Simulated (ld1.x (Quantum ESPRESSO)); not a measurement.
# Pseudopotential generation for cadmium: TM, LDA (PW92), part 2 of 2

Aim: build the potential from the settings below, then test how well it stands in for the atom: other configurations, scattering, ghost states and the plane-wave cutoff that it needs.

ld1.x (Quantum ESPRESSO) 7.5; LDA (PW92), scalar-relativistic. Earlier steps stand in the parts before.

## (3) Configuration tests

Cd.test.in reads:

```
 &input
   title='Cd', zed=48., rel=1, dft='PW', iswitch=2,
   config='[Kr] 4d10 5s2 5p0'
 /
 &test
   file_pseudo='Cd.UPF', nconf=10,
   configts(1)='4d10 5s2 5p0',
   configts(2)='4d10 5s1 5p0',
   configts(3)='4d10 5s0 5p0',
   configts(4)='4d9 5s0 5p0',
   configts(5)='4d10 5s1.5 5p0',
   configts(6)='4d8 5s0 5p0',
   configts(7)='4d10 5s0 5p1',
   configts(8)='4d10 5s1 5p1',
   configts(9)='4d10 5s1 5p0', lsdts(9)=1,
   configts(10)='4d9 5s0 5p0', lsdts(10)=1
 /
```

Command:

```console
$ ld1.x < Cd.test.in > Cd.test.out
```

Cd.test.out, the pseudopotential blocks, each with the warnings that came before it:

```text
     ---------------------- Testing the pseudopotential ----------------------

     Cd
     scalar relativistic calculation

     atomic number is 48.00   valence charge is 12.00
     dft =PW   lsd =0 sic =0 latt =0  beta=0.20 tr2=1.0E-14
     mesh =1239 r(mesh) =  99.86297 xmin = -7.00 dx = 0.01250

     n l     nl             e AE (Ry)        e PS (Ry)    De AE-PS (Ry)
     3 2     4D   1(10.00)       -0.87453       -0.87454        0.00001
     1 0     5S   1( 2.00)       -0.43769       -0.43769        0.00000
     2 1     5P   1( 0.00)       -0.09743       -0.09743       -0.00000

     eps = 3.5E-15  iter = 18

     Etot =  -11179.222207 Ry,   -5589.611104 Ha, -152101.066704 eV
     Etotps =  -122.664017 Ry,     -61.332009 Ha,   -1668.928977 eV

     Ekin =      77.777991 Ry,      38.888996 Ha,    1058.223482 eV
     Encl =    -241.236892 Ry,    -120.618446 Ha,   -3282.195125 eV
     Ehrt =      87.005621 Ry,      43.502811 Ha,    1183.771784 eV
     Ecxc =     -47.295368 Ry,     -23.647684 Ha,    -643.486259 eV
     (Ecc =     -28.168598 Ry,     -14.084299 Ha,    -383.253294 eV)
     Epseu=       1.084630 Ry,       0.542315 Ha,      14.757140 eV

     ---------------------- End of pseudopotential test ----------------------

     ---------------------- Testing the pseudopotential ----------------------

     Cd
     scalar relativistic calculation

     atomic number is 48.00   valence charge is 12.00
     dft =PW   lsd =0 sic =0 latt =0  beta=0.20 tr2=1.0E-14
     mesh =1239 r(mesh) =  99.86297 xmin = -7.00 dx = 0.01250

     n l     nl             e AE (Ry)        e PS (Ry)    De AE-PS (Ry)
     3 2     4D   1(10.00)       -1.52490       -1.52220       -0.00270
     1 0     5S   1( 1.00)       -0.98867       -0.98960        0.00092
     2 1     5P   1( 0.00)       -0.55934       -0.55999        0.00065

     eps = 8.8E-15  iter = 14

     Etot =  -11178.515017 Ry,   -5589.257509 Ha, -152091.444898 eV
     Etotps =  -121.956357 Ry,     -60.978178 Ha,   -1659.300763 eV
     dEtot_ae =       0.707190 Ry
     dEtot_ps =       0.707661 Ry,   Delta E=      -0.000471 Ry

     Ekin =      78.321102 Ry,      39.160551 Ha,    1065.612885 eV
     Encl =    -233.665927 Ry,    -116.832964 Ha,   -3179.186903 eV
     Ehrt =      79.565562 Ry,      39.782781 Ha,    1082.544620 eV
     Ecxc =     -46.862490 Ry,     -23.431245 Ha,    -637.596652 eV
     (Ecc =     -28.168598 Ry,     -14.084299 Ha,    -383.253294 eV)
     Epseu=       0.685396 Ry,       0.342698 Ha,       9.325286 eV

     ---------------------- End of pseudopotential test ----------------------

     Warning: n=2, l=1 expected 0 nodes, found 1
     ---------------------- Testing the pseudopotential ----------------------

     Cd
     scalar relativistic calculation

     atomic number is 48.00   valence charge is 12.00
     dft =PW   lsd =0 sic =0 latt =0  beta=0.20 tr2=1.0E-14
     mesh =1239 r(mesh) =  99.86297 xmin = -7.00 dx = 0.01250

     n l     nl             e AE (Ry)        e PS (Ry)    De AE-PS (Ry)
     3 2     4D   1(10.00)       -2.25716       -2.25234       -0.00481
     1 0     5S   1( 0.00)       -1.59135       -1.59548        0.00413
     2 1     5P   1( 0.00)       -1.08191       -1.18318        0.10126  !

     eps = 1.1E-15  iter = 10

     Etot =  -11177.227755 Ry,   -5588.613878 Ha, -152073.930805 eV
     Etotps =  -120.666659 Ry,     -60.333329 Ha,   -1641.753530 eV
     dEtot_ae =       1.994452 Ry
     dEtot_ps =       1.997359 Ry,   Delta E=      -0.002907 Ry

     Ekin =      79.050953 Ry,      39.525477 Ha,    1075.543014 eV
     Encl =    -225.135753 Ry,    -112.567877 Ha,   -3063.127968 eV
     Ehrt =      71.812807 Ry,      35.906404 Ha,     977.063020 eV
     Ecxc =     -46.394667 Ry,     -23.197333 Ha,    -631.231596 eV
     (Ecc =     -28.168598 Ry,     -14.084299 Ha,    -383.253294 eV)

     ---------------------- End of pseudopotential test ----------------------

     ---------------------- Testing the pseudopotential ----------------------

     Cd
     scalar relativistic calculation

     atomic number is 48.00   valence charge is 12.00
     dft =PW   lsd =0 sic =0 latt =0  beta=0.20 tr2=1.0E-14
     mesh =1239 r(mesh) =  99.86297 xmin = -7.00 dx = 0.01250

     n l     nl             e AE (Ry)        e PS (Ry)    De AE-PS (Ry)
     3 2     4D   1( 9.00)       -3.38539       -3.39448        0.00909  !
     1 0     5S   1( 0.00)       -2.39472       -2.40013        0.00541  !
     2 1     5P   1( 0.00)       -1.78761       -1.78761        0.00000

     eps = 1.7E-15  iter = 20

     Etot =  -11174.415625 Ry,   -5587.207812 Ha, -152035.669818 eV
     Etotps =  -117.852951 Ry,     -58.926475 Ha,   -1603.471084 eV
     dEtot_ae =       4.806582 Ry
     dEtot_ps =       4.811066 Ry,   Delta E=      -0.004484 Ry

     Ekin =      75.826998 Ry,      37.913499 Ha,    1031.678869 eV
     Encl =    -209.277081 Ry,    -104.638540 Ha,   -2847.359737 eV
     Ehrt =      60.721428 Ry,      30.360714 Ha,     826.157110 eV
     Ecxc =     -45.124296 Ry,     -22.562148 Ha,    -613.947325 eV
     (Ecc =     -28.168598 Ry,     -14.084299 Ha,    -383.253294 eV)

     ---------------------- End of pseudopotential test ----------------------

     ---------------------- Testing the pseudopotential ----------------------

     Cd
     scalar relativistic calculation

     atomic number is 48.00   valence charge is 12.00
     dft =PW   lsd =0 sic =0 latt =0  beta=0.20 tr2=1.0E-14
     mesh =1239 r(mesh) =  99.86297 xmin = -7.00 dx = 0.01250

     n l     nl             e AE (Ry)        e PS (Ry)    De AE-PS (Ry)
     3 2     4D   1(10.00)       -1.18761       -1.18629       -0.00133
     1 0     5S   1( 1.50)       -0.70439       -0.70468        0.00029
     2 1     5P   1( 0.00)       -0.31678       -0.31695        0.00017

     eps = 5.1E-15  iter = 13

     Etot =  -11178.937574 Ry,   -5589.468787 Ha, -152097.194076 eV
     Etotps =  -122.379266 Ry,     -61.189633 Ha,   -1665.054737 eV
     dEtot_ae =       0.284633 Ry
     dEtot_ps =       0.284751 Ry,   Delta E=      -0.000118 Ry

     Ekin =      78.027410 Ry,      39.013705 Ha,    1061.617002 eV
     Encl =    -237.591081 Ry,    -118.795541 Ha,   -3232.591340 eV
     Ehrt =      83.353168 Ry,      41.676584 Ha,    1134.077631 eV
     Ecxc =     -47.086069 Ry,     -23.543034 Ha,    -640.638599 eV
     (Ecc =     -28.168598 Ry,     -14.084299 Ha,    -383.253294 eV)
     Epseu=       0.917305 Ry,       0.458652 Ha,      12.480570 eV

     ---------------------- End of pseudopotential test ----------------------

     Warning: n=1, l=0 expected 0 nodes, found 1
     ---------------------- Testing the pseudopotential ----------------------

     Cd
     scalar relativistic calculation

     atomic number is 48.00   valence charge is 12.00
     dft =PW   lsd =0 sic =0 latt =0  beta=0.20 tr2=1.0E-14
     mesh =1239 r(mesh) =  99.86297 xmin = -7.00 dx = 0.01250

     n l     nl             e AE (Ry)        e PS (Ry)    De AE-PS (Ry)
     3 2     4D   1( 8.00)       -4.61067       -4.64530        0.03463  !
     1 0     5S   1( 0.00)       -3.26763       -3.66129        0.39366  !
     2 1     5P   1( 0.00)       -2.57178       -2.57178        0.00000

     eps = 7.4E-15  iter = 19

     Etot =  -11170.425705 Ry,   -5585.212852 Ha, -151981.384194 eV
     Etotps =  -113.841537 Ry,     -56.920769 Ha,   -1548.893022 eV
     dEtot_ae =       8.796502 Ry
     dEtot_ps =       8.822480 Ry,   Delta E=      -0.025978 Ry

     Ekin =      71.557008 Ry,      35.778504 Ha,     973.582694 eV
     Encl =    -191.562978 Ry,     -95.781489 Ha,   -2606.347086 eV
     Ehrt =      49.842572 Ry,      24.921286 Ha,     678.142737 eV
     Ecxc =     -43.678140 Ry,     -21.839070 Ha,    -594.271367 eV
     (Ecc =     -28.168598 Ry,     -14.084299 Ha,    -383.253294 eV)

     ---------------------- End of pseudopotential test ----------------------

     ---------------------- Testing the pseudopotential ----------------------

     Cd
     scalar relativistic calculation

     atomic number is 48.00   valence charge is 12.00
     dft =PW   lsd =0 sic =0 latt =0  beta=0.20 tr2=1.0E-14
     mesh =1239 r(mesh) =  99.86297 xmin = -7.00 dx = 0.01250

     n l     nl             e AE (Ry)        e PS (Ry)    De AE-PS (Ry)
     3 2     4D   1(10.00)       -1.63855       -1.63648       -0.00207
     1 0     5S   1( 0.00)       -1.06412       -1.06545        0.00133
     2 1     5P   1( 1.00)       -0.62382       -0.62452        0.00070

     eps = 5.0E-15  iter = 14

     Etot =  -11178.080848 Ry,   -5589.040424 Ha, -152085.537718 eV
     Etotps =  -121.521702 Ry,     -60.760851 Ha,   -1653.386983 eV
     dEtot_ae =       1.141359 Ry
     dEtot_ps =       1.142315 Ry,   Delta E=      -0.000956 Ry

     Ekin =      78.948691 Ry,      39.474345 Ha,    1074.151660 eV
     Encl =    -232.342984 Ry,    -116.171492 Ha,   -3161.187337 eV
     Ehrt =      78.312224 Ry,      39.156112 Ha,    1065.492091 eV
     Ecxc =     -46.728110 Ry,     -23.364055 Ha,    -635.768319 eV
     (Ecc =     -28.168598 Ry,     -14.084299 Ha,    -383.253294 eV)
     Epseu=       0.288476 Ry,       0.144238 Ha,       3.924921 eV

     ---------------------- End of pseudopotential test ----------------------

     ---------------------- Testing the pseudopotential ----------------------

     Cd
     scalar relativistic calculation

     atomic number is 48.00   valence charge is 12.00
     dft =PW   lsd =0 sic =0 latt =0  beta=0.20 tr2=1.0E-14
     mesh =1239 r(mesh) =  99.86297 xmin = -7.00 dx = 0.01250

     n l     nl             e AE (Ry)        e PS (Ry)    De AE-PS (Ry)
     3 2     4D   1(10.00)       -1.01338       -1.01285       -0.00053
     1 0     5S   1( 1.00)       -0.53047       -0.53073        0.00025
     2 1     5P   1( 1.00)       -0.16577       -0.16579        0.00002

     eps = 6.7E-15  iter = 17

     Etot =  -11178.870254 Ry,   -5589.435127 Ha, -152096.278134 eV
     Etotps =  -122.311901 Ry,     -61.155950 Ha,   -1664.138189 eV
     dEtot_ae =       0.351953 Ry
     dEtot_ps =       0.352116 Ry,   Delta E=      -0.000163 Ry

     Ekin =      78.336353 Ry,      39.168177 Ha,    1065.820384 eV
     Encl =    -239.666528 Ry,    -119.833264 Ha,   -3260.829226 eV
     Ehrt =      85.401547 Ry,      42.700773 Ha,    1161.947239 eV
     Ecxc =     -47.150705 Ry,     -23.575352 Ha,    -641.518022 eV
     (Ecc =     -28.168598 Ry,     -14.084299 Ha,    -383.253294 eV)
     Epseu=       0.767431 Ry,       0.383716 Ha,      10.441436 eV

     ---------------------- End of pseudopotential test ----------------------

     ---------------------- Testing the pseudopotential ----------------------

     Cd
     scalar relativistic calculation

     atomic number is 48.00   valence charge is 12.00
     dft =PW   lsd =1 sic =0 latt =0  beta=0.20 tr2=1.0E-14
     mesh =1239 r(mesh) =  99.86297 xmin = -7.00 dx = 0.01250

     n l     nl             e AE (Ry)        e PS (Ry)    De AE-PS (Ry)
     3 2     4D   1( 5.00)       -1.53062       -1.52836       -0.00226
     1 0     5S   1( 1.00)       -1.01441       -1.01540        0.00099
     2 1     5P   1( 0.00)       -0.58205       -0.58290        0.00085
     3 2     4D   2( 5.00)       -1.51420       -1.51126       -0.00294
     1 0     5S   2( 0.00)       -0.95378       -0.95484        0.00105
     2 1     5P   2( 0.00)       -0.52721       -0.52782        0.00061

     eps = 7.1E-15  iter = 14

     Etot =  -11178.529981 Ry,   -5589.264990 Ha, -152091.648486 eV
     Etotps =  -121.971310 Ry,     -60.985655 Ha,   -1659.504216 eV
     dEtot_ae =       0.692226 Ry
     dEtot_ps =       0.692707 Ry,   Delta E=      -0.000481 Ry

     Ekin =      78.343539 Ry,      39.171770 Ha,    1065.918154 eV
     Encl =    -233.699915 Ry,    -116.849957 Ha,   -3179.649323 eV
     Ehrt =      79.586404 Ry,      39.793202 Ha,    1082.828187 eV
     Ecxc =     -46.881627 Ry,     -23.440813 Ha,    -637.857028 eV
     (Ecc =     -28.168598 Ry,     -14.084299 Ha,    -383.253294 eV)
     Epseu=       0.680288 Ry,       0.340144 Ha,       9.255794 eV

     ---------------------- End of pseudopotential test ----------------------

     ---------------------- Testing the pseudopotential ----------------------

     Cd
     scalar relativistic calculation

     atomic number is 48.00   valence charge is 12.00
     dft =PW   lsd =1 sic =0 latt =0  beta=0.20 tr2=1.0E-14
     mesh =1239 r(mesh) =  99.86297 xmin = -7.00 dx = 0.01250

     n l     nl             e AE (Ry)        e PS (Ry)    De AE-PS (Ry)
     3 2     4D   1( 5.00)       -3.41122       -3.42107        0.00985  !
     1 0     5S   1( 0.00)       -2.40618       -2.41236        0.00618  !
     2 1     5P   1( 0.00)       -1.79575       -1.79575        0.00000
     3 2     4D   2( 4.00)       -3.35756       -3.36572        0.00817  !
     1 0     5S   2( 0.00)       -2.38234       -2.38696        0.00462
     2 1     5P   2( 0.00)       -1.77880       -1.77880        0.00000

     eps = 5.8E-15  iter = 20

     Etot =  -11174.429032 Ry,   -5587.214516 Ha, -152035.852241 eV
     Etotps =  -117.866784 Ry,     -58.933392 Ha,   -1603.659299 eV
     dEtot_ae =       4.793175 Ry
     dEtot_ps =       4.797233 Ry,   Delta E=      -0.004058 Ry

     Ekin =      75.836219 Ry,      37.918110 Ha,    1031.804329 eV
     Encl =    -209.290186 Ry,    -104.645093 Ha,   -2847.538050 eV
     Ehrt =      60.726938 Ry,      30.363469 Ha,     826.232083 eV
     Ecxc =     -45.139756 Ry,     -22.569878 Ha,    -614.157661 eV
     (Ecc =     -28.168598 Ry,     -14.084299 Ha,    -383.253294 eV)

     ---------------------- End of pseudopotential test ----------------------
```

Excitation and ionisation energies from 4d10 5s2 5p0, with the error of the potential. Spin-polarised rows fill open shells by Hund's rule and count from the unpolarised reference. A star marks tests that logged a warning.

| valence configuration | charge | ΔE all-electron (eV) | error AE − PS (meV) |
| --- | --- | --- | --- |
| 4d10 5s1 5p0 | +1 | 9.622 | -6.4 |
| 4d10 5s0 5p0 * | +2 | 27.136 | -40 |
| 4d9 5s0 5p0 | +3 | 65.397 | -61 |
| 4d10 5s1.5 5p0 | +0.5 | 3.873 | -1.6 |
| 4d8 5s0 5p0 * | +4 | 119.683 | -353 |
| 4d10 5s0 5p1 | +1 | 15.529 | -13 |
| 4d10 5s1 5p1 | 0 | 4.789 | -2.2 |
| 4d10 5s1 5p0 (spin-polarised) | +1 | 9.418 | -6.5 |
| 4d9 5s0 5p0 (spin-polarised) | +3 | 65.214 | -55 |

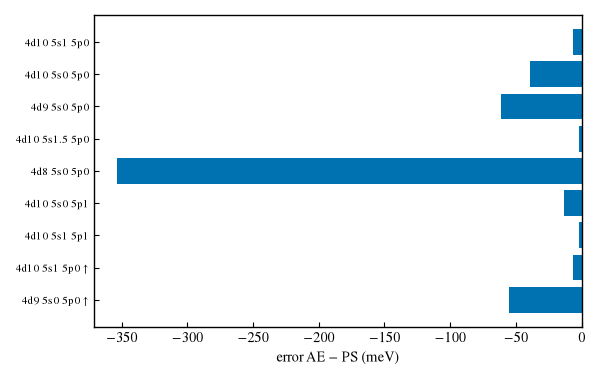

Error of the potential in each test configuration; ↑ marks spin-polarised tests.

## (4) Logarithmic derivatives

Taken from the files of the generation run. The phase is arctan(r·u′/u) with u = r·R, unwrapped, with energies in Ry. A pole is an energy at which the radial function vanishes at the test radius. The pseudo phase is shifted by a multiple of π to meet the all-electron one at the reference energy. Levels narrower than the energy grid can be missing from the poles. The last column is the largest difference on the grid between −1 and +1 Ry.

| channel | radius (bohr) | reference (Ry) | poles AE | poles PS | window around the reference with phases within 0.05 rad (Ry) | largest difference near zero (rad) |
| --- | --- | --- | --- | --- | --- | --- |
| s | 2.89 | -0.44 | 0.79 | 0.75, 4.70 | below 2.0 | 0.008 |
| p | 2.89 | -0.10 | 1.84 | 1.78 | below 3.2 | 0.005 |
| d | 2.89 | -0.87 | -0.78, 3.83 | -0.78, 3.83 | the whole range | 0.000 |

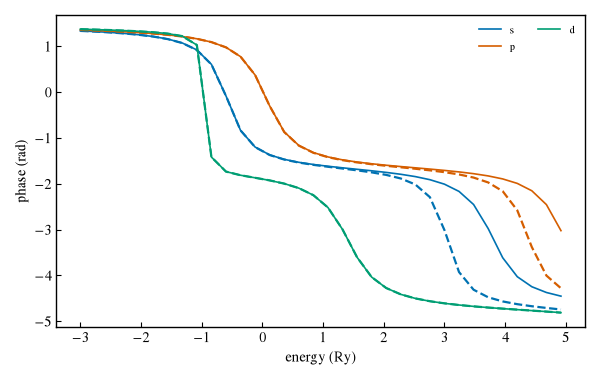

Phases by channel: all-electron solid, pseudo dashed.

## (5) Cutoff and ghost test in a Bessel basis

A separate test, outside the generator: the pseudo-atom's Hamiltonian at the reference potential is diagonalised in spherical Bessel functions j_l(qr) that vanish at 20 bohr, with q² up to the cutoff.

All-electron valence levels (Ry): 5s -0.4377, 5p -0.0974, 4d -0.8745. The lowest levels of each channel (Ry) by cutoff; the last column sums, over occupied levels, occupation times the distance from the level at 400 Ry. A positive value at high cutoff is not a bound level.

| cutoff (Ry) | s #1 | s #2 | p #1 | p #2 | d #1 | f #1 | Σ f·Δε (mRy) |
| --- | --- | --- | --- | --- | --- | --- | --- |
| 8 | -2.4846 | -0.4314 | -0.0968 | 0.0508 | 0.0580 | 0.1142 | 9338.2 |
| 12 | -5.7651 | -0.4326 | -0.0974 | 0.0508 | 0.0307 | 0.1142 | 9063.1 |
| 21 | -9.6432 | -0.4371 | -1.3021 | -0.0974 | -0.2744 | 0.1142 | 6002.5 |
| 30 | -10.7095 | -0.4375 | -2.7790 | -0.0974 | -0.5404 | 0.1142 | 3342.0 |
| 40 | -11.1060 | -0.4376 | -3.3519 | -0.0974 | -0.7541 | 0.1142 | 1204.4 |
| 55 | -11.1950 | -0.4377 | -3.6283 | -0.0974 | -0.8524 | 0.1142 | 221.8 |
| 70 | -11.2021 | -0.4377 | -3.6718 | -0.0974 | -0.8716 | 0.1142 | 29.0 |
| 80 | -11.2022 | -0.4377 | -3.6755 | -0.0974 | -0.8737 | 0.1142 | 8.0 |
| 90 | -11.2026 | -0.4377 | -3.6758 | -0.0974 | -0.8744 | 0.1142 | 1.7 |
| 120 | -11.2041 | -0.4377 | -3.6762 | -0.0974 | -0.8744 | 0.1142 | 1.0 |
| 160 | -11.2044 | -0.4377 | -3.6766 | -0.0974 | -0.8745 | 0.1142 | 0.1 |
| 400 | -11.2044 | -0.4377 | -3.6766 | -0.0974 | -0.8745 | 0.1142 | 0.0 |

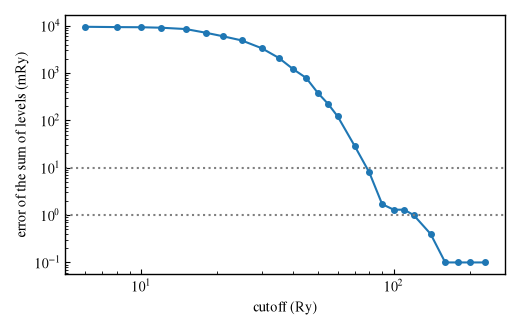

Occupation-weighted error of the valence levels against the cutoff; the dotted lines mark 10 and 1 mRy.

The sum stays within 10 mRy from 80 Ry and within 1 mRy from 120 Ry. The sum leaves out empty levels, which can need more. Ghost test: ghost states, bound below the all-electron valence or empty levels of the same l: s at -152.4 eV, p at -50.0 eV.

## (6) Results

The summary covers parts 1 to 2.

| quantity | value |
| --- | --- |
| cutoffs for 10 and 1 mRy, occupied levels | 80 Ry and 120 Ry |
| bound ghosts | s at -152.44 eV, p at -50.02 eV |
| largest test error (AE − PS), unpolarised tests | -353 meV, for 4d8 5s0 5p0 (one of 2 tests with a warning) |
| largest phase difference near zero energy, channels read | 0.008 rad |

**Reading.** It has a bound ghost (s, p), a state that the atom doesn't have, and that rules the file out. By total energies transferability is fair for so large an energy: the largest error is 353 meV on 119.7 eV, for 4d8 5s0 5p0. That test lies far up in energy; among those under 40 eV, nearer to bonding, the largest error is 40 meV. The potential is hard: the looser tolerance needs 80 Ry. The slowest occupied level is 4d: taken alone it needs 80 Ry to come within 1 mRy, against 21 Ry for 5s. Near zero energy the phases of the channels with partial waves agree within 0.008 rad. These are tests on the free atom; a crystal test is still owed.

The calculation behind this needed 1.4 s of wall time on one thread of Arm Neoverse V2. The machine was shared with other jobs, which can slow a run.
